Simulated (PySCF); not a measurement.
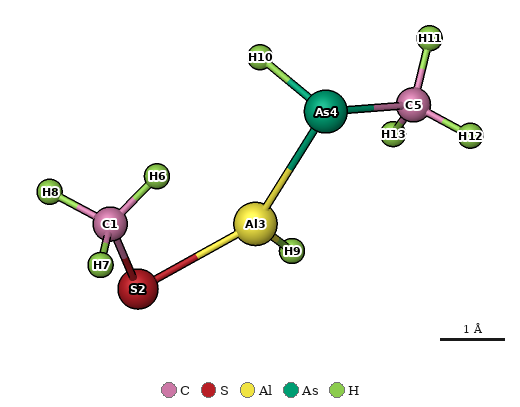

**Figure 1.** The input geometry (ball-and-stick view, seen at a tilt; atoms are numbered from 1 in the order of the input). Sticks mark near contacts. Bond lengths as drawn: Al–As 2.44 Å, Al–H 1.55 Å, Al–S 2.19 Å, As–C 1.95 Å, As–H 1.54 Å, C–H 1.07 to 1.11 Å and C–S 1.83 Å.

C2H8AlAsS: geometry relaxation

- system: C2H8AlAsS, SMILES C[S][AlH][AsH]C
- method: PBE0-D3(BJ)/def2-SVP geometry optimisation, gas phase (PySCF 2.14.0)

**Input file**
```
{"job": {"xc": "PBE0", "basis": "def2-SVP", "d3": "d3bj", "grid": 1, "shake": 0.01, "kind": "geom"}, "charge": 0, "multiplicity": 1}
C     -2.857320    -0.295620     0.025100
S     -2.124200    -0.462950    -1.643980
Al    -0.021200    -0.278880    -1.058640
As     0.873260    -0.169860     1.210070
C      2.680920     0.006250     0.498220
H     -2.109920    -0.197590     0.795760
H     -3.497640    -1.137510     0.200160
H     -3.467530     0.636420     0.013000
H      0.946160    -0.119950    -2.254740
H      0.477010     1.305510     1.054580
H      3.236210     0.740480     1.098370
H      3.196890    -0.946280     0.604330
H      2.673200     0.319340    -0.552550
```

The first line tells a small driver script what to run in PySCF; the rest is the geometry in Å.

Run on 1 CPU thread, shared host.

Launched with:
```bash
OMP_NUM_THREADS=1 python <driver script> task.json out
```

**The program's output**
```
step   0  E = -2956.41178969  max force = 0.024887
step   1  E = -2956.41648168  max force = 0.003954
step   2  E = -2956.41726751  max force = 0.002025
step   3  E = -2956.41757306  max force = 0.001224
step   4  E = -2956.41768474  max force = 0.000885
step   5  E = -2956.41778841  max force = 0.000774
step   6  E = -2956.41782989  max force = 0.001182
step   7  E = -2956.41789424  max force = 0.001324
step   8  E = -2956.41799886  max force = 0.001333
step   9  E = -2956.41809899  max force = 0.000761
step  10  E = -2956.41813701  max force = 0.000307
step  11  E = -2956.41815876  max force = 0.000270
step  12  E = -2956.41818786  max force = 0.000543
step  13  E = -2956.41824747  max force = 0.001013
step  14  E = -2956.41831366  max force = 0.001076
step  15  E = -2956.41835866  max force = 0.000564
step  16  E = -2956.41837354  max force = 0.000162
optimisation converged
```

**Trajectory as extended XYZ (Å, eV, eV/Å), 8 of the 17 frames kept, from step=0 to step=16**
```
13
Properties=species:S:1:pos:R:3:forces:R:3 step=0 energy=-80448.06244
C    -2.8573   -0.2956    0.0251   -0.5184   1.2798  -0.9309
S    -2.1242   -0.4629   -1.6440    0.3936   0.0468   0.2616
Al   -0.0212   -0.2789   -1.0586   -0.5206  -0.1569   0.1405
As    0.8733   -0.1699    1.2101   -0.7857  -0.1873   0.0940
C     2.6809    0.0063    0.4982    0.3805   0.5528  -0.0324
H    -2.1099   -0.1976    0.7958    0.4502  -0.1010   0.5960
H    -3.4976   -1.1375    0.2002   -0.5127  -0.7263   0.3180
H    -3.4675    0.6364    0.0130    0.1913  -0.4624   0.1357
H     0.9462   -0.1200   -2.2547    0.4737   0.0124  -0.4878
H     0.4770    1.3055    1.0546    0.0867   0.0872   0.0761
H     3.2362    0.7405    1.0984   -0.0010   0.0534  -0.0412
H     3.1969   -0.9463    0.6043    0.0829  -0.3805  -0.0775
H     2.6732    0.3193   -0.5525    0.2794  -0.0179  -0.0519
13
Properties=species:S:1:pos:R:3:forces:R:3 step=2 energy=-80448.21150
C    -2.9020   -0.3019    0.0750    0.0011   0.0499  -0.0750
S    -2.1678   -0.3679   -1.6013    0.0178   0.0033   0.0568
Al   -0.0254   -0.2520   -1.2118   -0.0058   0.0076   0.0283
As    0.8115   -0.1121    1.0742    0.0372   0.0869  -0.1041
C     2.7272    0.0180    0.5446    0.0187  -0.0029   0.0602
H    -2.1404   -0.3032    0.8671    0.0021  -0.0335   0.0130
H    -3.5577   -1.1722    0.2072   -0.0002  -0.0182   0.0042
H    -3.5013    0.6148    0.1597   -0.0034  -0.0065   0.0078
H     0.9424   -0.1987   -2.4722   -0.0348  -0.0412  -0.0251
H     0.5188    1.3908    0.9339   -0.0068  -0.0327   0.0547
H     3.2358    0.7151    1.2251   -0.0217  -0.0060   0.0099
H     3.1752   -0.9764    0.6791   -0.0063  -0.0118  -0.0305
H     2.8894    0.3451   -0.4911    0.0020   0.0053  -0.0002
13
Properties=species:S:1:pos:R:3:forces:R:3 step=5 energy=-80448.22568
C    -2.9030   -0.2794    0.0982   -0.0051  -0.0095   0.0374
S    -2.1928   -0.3646   -1.5815   -0.0175  -0.0067  -0.0398
Al   -0.0383   -0.2937   -1.2736    0.0090   0.0140   0.0122
As    0.8339   -0.1297    0.9961    0.0047  -0.0364   0.0373
C     2.7598    0.0607    0.5508   -0.0149   0.0154  -0.0271
H    -2.1397   -0.3685    0.8842    0.0014   0.0023  -0.0033
H    -3.6187   -1.1050    0.2112   -0.0015   0.0097  -0.0032
H    -3.4357    0.6733    0.2200    0.0085   0.0079  -0.0018
H     0.8389   -0.4011   -2.5941    0.0104  -0.0010   0.0056
H     0.5048    1.3648    0.9999   -0.0158   0.0035  -0.0255
H     3.2328    0.6629    1.3383    0.0178  -0.0118   0.0055
H     3.2065   -0.9429    0.5655    0.0019  -0.0055  -0.0028
H     2.9572    0.5226   -0.4254    0.0009   0.0181   0.0055
13
Properties=species:S:1:pos:R:3:forces:R:3 step=7 energy=-80448.22856
C    -2.8638   -0.2055    0.1194    0.0115   0.0456  -0.0151
S    -2.1942   -0.4456   -1.5642   -0.0068   0.0105   0.0085
Al   -0.0305   -0.4341   -1.2975   -0.0681   0.0244  -0.0204
As    0.8679   -0.3042    0.9589   -0.0032  -0.0556   0.0681
C     2.7525    0.1338    0.5251    0.0144   0.0337   0.0081
H    -2.1048   -0.3535    0.9000   -0.0029  -0.0284   0.0099
H    -3.6745   -0.9295    0.2728   -0.0042  -0.0148   0.0048
H    -3.2725    0.8107    0.2063    0.0041  -0.0082   0.0029
H     0.7946   -0.6002   -2.6430    0.0513  -0.0126   0.0102
H     0.3688    1.1328    1.1089   -0.0027   0.0132  -0.0404
H     3.2013    0.6162    1.4046   -0.0010  -0.0067  -0.0012
H     3.2846   -0.8102    0.3445   -0.0014  -0.0082  -0.0239
H     2.8765    0.7888   -0.3461    0.0091   0.0072  -0.0115
13
Properties=species:S:1:pos:R:3:forces:R:3 step=9 energy=-80448.23413
C    -2.8259   -0.1401    0.1388    0.0133   0.0084  -0.0281
S    -2.1836   -0.4326   -1.5488    0.0233   0.0018   0.0382
Al   -0.0237   -0.5657   -1.2706   -0.0287  -0.0044  -0.0391
As    0.9103   -0.4412    0.9708   -0.0208   0.0183   0.0215
C     2.7228    0.2034    0.4780    0.0243  -0.0177   0.0023
H    -2.1256   -0.4696    0.9186   -0.0025  -0.0119   0.0027
H    -3.7595   -0.7079    0.2461   -0.0075   0.0027  -0.0051
H    -3.0396    0.9288    0.2732   -0.0032  -0.0001   0.0114
H     0.8142   -0.8277   -2.5945    0.0113   0.0060   0.0057
H     0.2745    0.9362    1.1662    0.0084  -0.0046   0.0070
H     3.2098    0.5857    1.3860   -0.0103  -0.0014  -0.0002
H     3.3026   -0.6573    0.1157   -0.0050   0.0038  -0.0124
H     2.7295    0.9874   -0.2897   -0.0024  -0.0009  -0.0038
13
Properties=species:S:1:pos:R:3:forces:R:3 step=11 energy=-80448.23575
C    -2.8240   -0.1340    0.1413   -0.0018  -0.0010   0.0044
S    -2.1755   -0.3914   -1.5480   -0.0091  -0.0136  -0.0097
Al   -0.0223   -0.5667   -1.2608    0.0139   0.0059   0.0101
As    0.9013   -0.4271    0.9859   -0.0017   0.0031  -0.0111
C     2.7176    0.1926    0.4685   -0.0043  -0.0077  -0.0008
H    -2.1578   -0.5423    0.9140   -0.0007  -0.0006  -0.0019
H    -3.7907   -0.6510    0.2081   -0.0013   0.0079  -0.0046
H    -2.9797    0.9375    0.3255    0.0054   0.0033   0.0045
H     0.8329   -0.8501   -2.5694   -0.0061   0.0125  -0.0022
H     0.2804    0.9597    1.1601    0.0032  -0.0025   0.0048
H     3.2214    0.5690    1.3694    0.0038  -0.0041   0.0015
H     3.2803   -0.6740    0.0941    0.0004  -0.0033   0.0018
H     2.7218    0.9771   -0.2991   -0.0016   0.0002   0.0033
13
Properties=species:S:1:pos:R:3:forces:R:3 step=14 energy=-80448.23997
C    -2.7955   -0.0422    0.1585   -0.0272   0.0130   0.0485
S    -2.1986   -0.3032   -1.5475   -0.0288  -0.0092  -0.0553
Al   -0.0479   -0.5279   -1.2879    0.0230   0.0289   0.0548
As    0.8530   -0.4438    0.9695    0.0312  -0.0476  -0.0259
C     2.7049    0.0720    0.4650   -0.0258   0.0342   0.0166
H    -2.3290   -0.7358    0.8722    0.0009   0.0001  -0.0098
H    -3.8783   -0.2257    0.1519    0.0021  -0.0012   0.0039
H    -2.6169    0.9912    0.4861    0.0094  -0.0024  -0.0137
H     0.8094   -0.8074   -2.5945   -0.0061  -0.0012  -0.0124
H     0.3088    0.9703    1.1674   -0.0083   0.0099  -0.0158
H     3.2557    0.3270    1.3807    0.0113  -0.0078   0.0014
H     3.1892   -0.7961   -0.0029    0.0102  -0.0148   0.0105
H     2.7511    0.9209   -0.2289    0.0081  -0.0018  -0.0028
13
Properties=species:S:1:pos:R:3:forces:R:3 step=16 energy=-80448.24160
C    -2.8054   -0.0299    0.1576    0.0057   0.0030   0.0004
S    -2.2183   -0.2915   -1.5544    0.0030   0.0084   0.0006
Al   -0.0597   -0.4834   -1.3060   -0.0023   0.0022  -0.0020
As    0.8442   -0.4383    0.9496    0.0064  -0.0061   0.0021
C     2.7177    0.0288    0.4849    0.0003   0.0018   0.0036
H    -2.3431   -0.7340    0.8633   -0.0016  -0.0017   0.0012
H    -3.8907   -0.1973    0.1571   -0.0004  -0.0020  -0.0031
H    -2.6078    0.9994    0.4867   -0.0018   0.0000   0.0007
H     0.7850   -0.7319   -2.6279   -0.0029  -0.0016  -0.0013
H     0.3340    0.9902    1.1422   -0.0040  -0.0012  -0.0009
H     3.2512    0.2837    1.4111   -0.0033   0.0014   0.0011
H     3.1937   -0.8599    0.0472   -0.0007  -0.0015   0.0010
H     2.8051    0.8638   -0.2218    0.0016  -0.0026  -0.0034
```

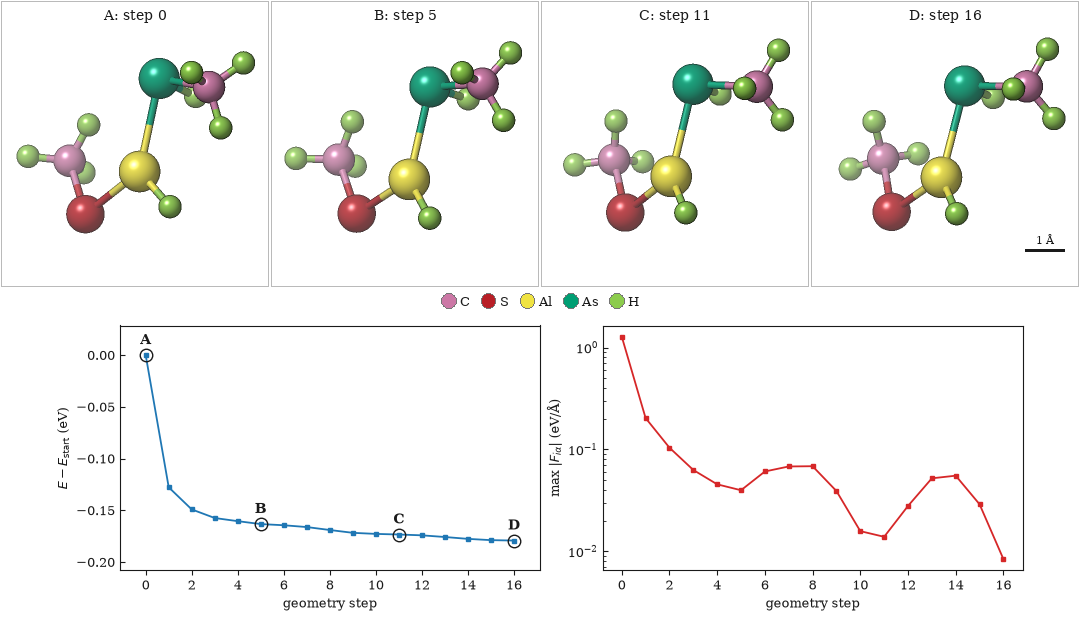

**Figure 2.** Frames of the relaxation (ball-and-stick view, seen at a tilt) above the curves, on which the letters mark them (steps are counted from 0).

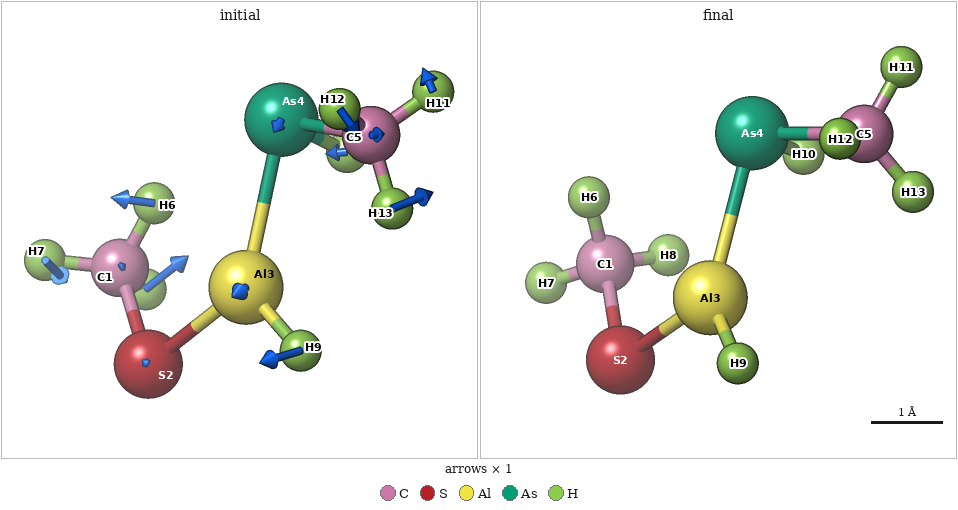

**Figure 3.** Before (left) and after (right) the relaxation, at one scale (ball-and-stick view, seen at a tilt). The blue arrows give the displacements, at true length. The largest move after the best rigid fit is that of H8, 0.87 Å. Largest moves by element: H 0.87 Å, Al 0.37 Å, C 0.26 Å, As 0.25 Å, S 0.12 Å. Among the contacts that change: Al3–H9 1.547 → 1.588 Å, As4–C5 1.951 → 1.986 Å, C1–H7 1.072 → 1.098 Å, C1–H6 1.078 → 1.099 Å. Among the angles that change: S2–Al3–As4 127.1° → 118.2°, Al3–As4–H10 81.6° → 90.6°, Al3–As4–C5 90.3° → 97.9°. Over 16 geometry steps the energy falls by 0.179 eV. Largest force component: 1.3 eV/Å at the start, 0.0084 eV/Å at the end. (Atoms are counted from 1 in the order of the input.)

**Summary**

```json
{"quantity": "outcome", "value": "converged"}
{"quantity": "total energy", "value": "−2956.418374 hartree"}
{"quantity": "dipole moment", "value": "1.58 D"}
{"quantity": "point group", "value": "C1"}
{"quantity": "wall time", "value": "2.4 min"}
{"quantity": "peak memory", "value": "0.58 GiB"}
```

Hardware: one thread of Arm Neoverse V2. The machine was shared with other jobs.
